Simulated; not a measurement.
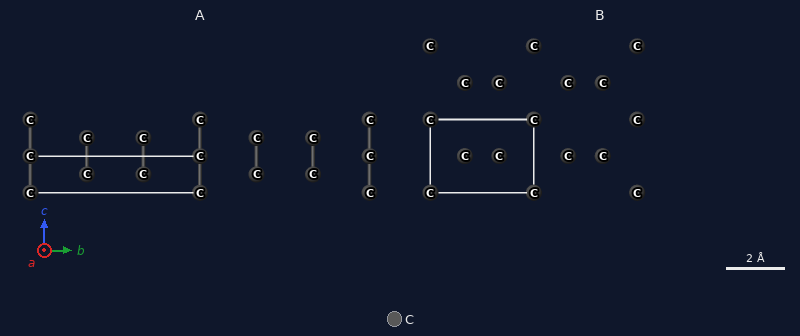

Two geometries of crystalline C (built on the omega_191 type) (coarse preliminary run), drawn at one scale. One is the start of a relaxation, the other its converged end. The picture is a ball-and-stick view of the cell of the calculation, repeated 1 × 2 × 2 with one cell outlined, seen along the a axis.

These are results of DFT PBEsol, scalar-relativistic, plane waves, PAW, not measurements. Settings: plane-wave cutoff 420 eV; k-point mesh 6 × 6 × 6; occupations gaussian; smearing width 0.1 eV; no spin polarisation; cell and atoms relaxed; force threshold 0.04 eV/Å; at most 70 steps.

Question: Which geometry has the lower energy?

Answer: Structure A is the relaxed one. Case: omega type (P6/mmm, No. 191). Over 29 accepted moves (33 points after the start) the energy falls by 13.984 eV per cell of the calculation. All forces vanish by symmetry, so only the cell relaxes. Pressure: −36.00 GPa at the start and 0.10 GPa at the end. The SCF was repeated 4 times at an unchanged geometry on a basis and grid sized afresh for the cell, which shifted the energy by 0.476 eV per cell of the calculation at most. The atoms keep their places relative to the cell (all moves are under 0.005 Å). Cell: a = b 4.153 → 6.812 Å (+64.0 %), c 2.546 → 1.272 Å (−50.0 %). Volume +34.4 %. Among the contacts that change: C–C 2.546 → 1.272 Å. The space group stays P6/mmm (No. 191). The run took of the order of 27 core-seconds on a shared host.

Limits of the set-up: the k-point mesh is coarse for a cell with partly filled bands.
